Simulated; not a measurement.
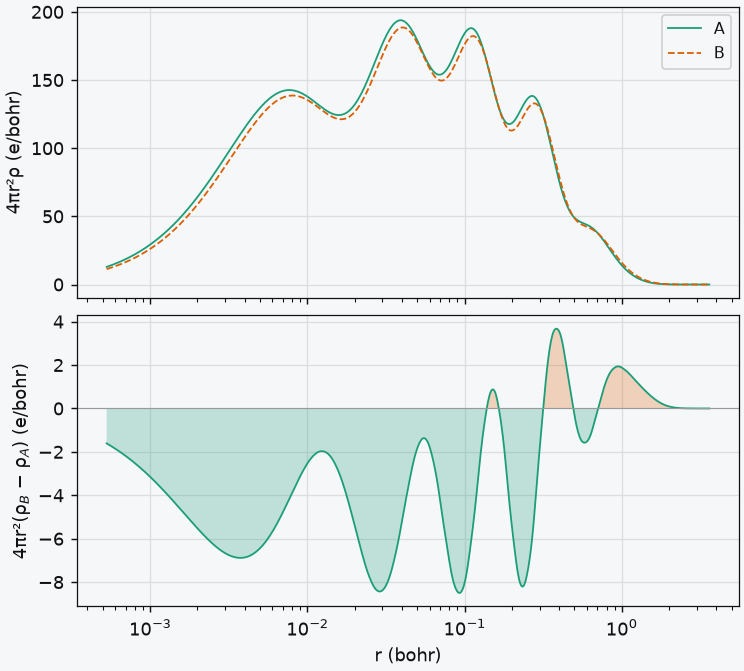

Two nuclei with the same 80 electrons, [Xe] 4f14 5d10 6s2, were computed: Am¹⁵⁺; Bk¹⁷⁺. Level of theory: scalar-relativistic Kohn-Sham, exchange-only LDA, spin-polarised, spherical densities, finite nucleus. Computed with the in-house radial solver.

The plot shows both radial densities and the radial density of run B less that of run A; on the logarithmic r axis, areas aren't charges.

**Assign A and B and describe the change of the density.**

A is Bk¹⁷⁺; B is Am¹⁵⁺. B holds 1.6 electrons more than A where the difference is positive (most at r = 0.38 bohr) and 1.6 electrons fewer where it is negative (most at r = 0.093 bohr), with no net change. The larger nuclear charge draws every shell in.

Run times: of two timed runs behind this, the shorter needed 15 s of wall time and the longer 19 s, on one thread (processor not recorded).
